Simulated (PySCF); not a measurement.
# CH10OSi3 (SMILES CO[SiH2][SiH2][SiH3]): what the fields show

```yaml
atoms:
  - { symbol: C, position_ang: [-3.1576, -0.4272, 0.0934] }
  - { symbol: O, position_ang: [-1.7772, -0.5725, -0.0211] }
  - { symbol: Si, position_ang: [-0.6623, 0.5631, -0.3484] }
  - { symbol: Si, position_ang: [1.2347, -0.7393, -0.3488] }
  - { symbol: Si, position_ang: [3.1781, 0.4654, -0.0233] }
  - { symbol: H, position_ang: [-3.4098, 0.2218, 0.9356] }
  - { symbol: H, position_ang: [-3.5805, 0.0031, -0.8177] }
  - { symbol: H, position_ang: [-3.5904, -1.4150, 0.2578] }
  - { symbol: H, position_ang: [-0.7231, 1.6352, 0.6610] }
  - { symbol: H, position_ang: [-1.0099, 1.2521, -1.6031] }
  - { symbol: H, position_ang: [1.3617, -1.4757, -1.6209] }
  - { symbol: H, position_ang: [1.1629, -1.8251, 0.6452] }
  - { symbol: H, position_ang: [3.2745, 1.0594, 1.3126] }
  - { symbol: H, position_ang: [4.4007, -0.3219, -0.1920] }
  - { symbol: H, position_ang: [3.2939, 1.5847, -0.9633] }
```

Geometry: GFN2-xTB.

Theory: PBE0/pcSseg-1, SCF density, gas phase, non-relativistic in PySCF 2.14.0.

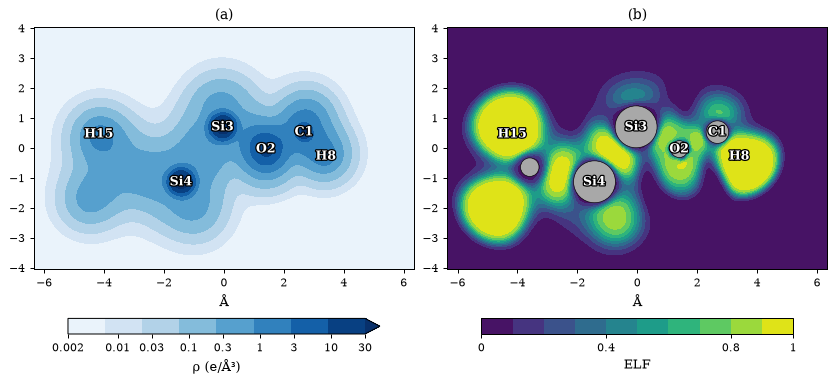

Figure 1. (a) electron density; (b) ELF on the plane of atoms O2, C1 and H8. Grey discs cover the atomic cores in the ELF map.

What does the map show?

Answer. Atoms in the plane: C, O, Si and H. C–O (1.39 Å): ρ is about 2.1 e/Å³ halfway, with its minimum of 1.8 e/Å³ about 0.5 Å from C; the ELF peaks at about 0.90 between the atoms; a shared but strongly polarised pair. Si–O (1.62 Å): ρ is about 1.2 e/Å³ halfway; the ELF peaks at about 0.85 between the atoms; a polar covalent bond. Si–Si (2.30 Å): ρ at the midpoint is about 0.68 e/Å³; the ELF peaks at about 1 between the atoms; localised, covalent bonding. C–H (1.09 Å): ρ is about 2.1 e/Å³ halfway; the ELF climbs to about 1 towards the hydrogen, as it does in any bond to H: an ordinary covalent bond to hydrogen. The ELF also peaks beside O2, away from the bonds: lone-pair regions.

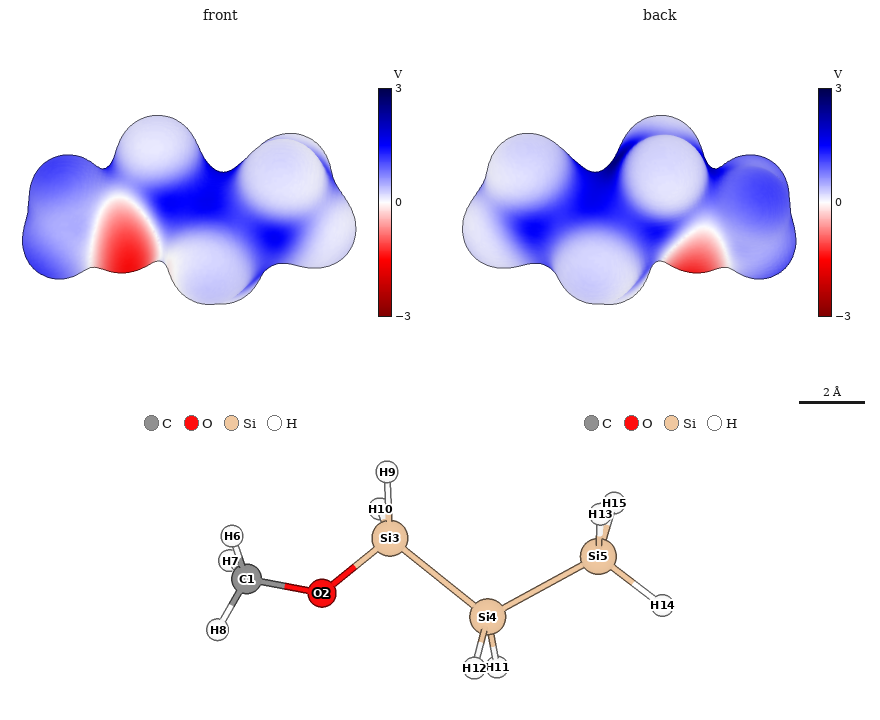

Figure 2. The molecular electrostatic potential painted on the density surface at 0.004 e/bohr³, seen from the front and from behind; the colour scale runs from red (negative) to blue (positive). The bare structure is drawn below in the same view.

Where is the surface potential most negative and most positive?

Answer. The most negative region (about −1.4 V, or −32 kcal/mol for a unit charge) lies over O2, the most positive (about +2.3 V, or +53 kcal/mol for a unit charge) over Si3. O2 is a likely acceptor of a hydrogen bond.

How polar is the molecule by this calculation?

Answer. Its dipole moment is 1.55 D.

Cost: the PBE0/pcSseg-1 NMR shielding run behind this (15 atoms in its input) took 22 s of wall time on one thread of Arm Neoverse V2, with a peak memory of 0.73 GiB. The host was shared with other jobs, which can slow a run.
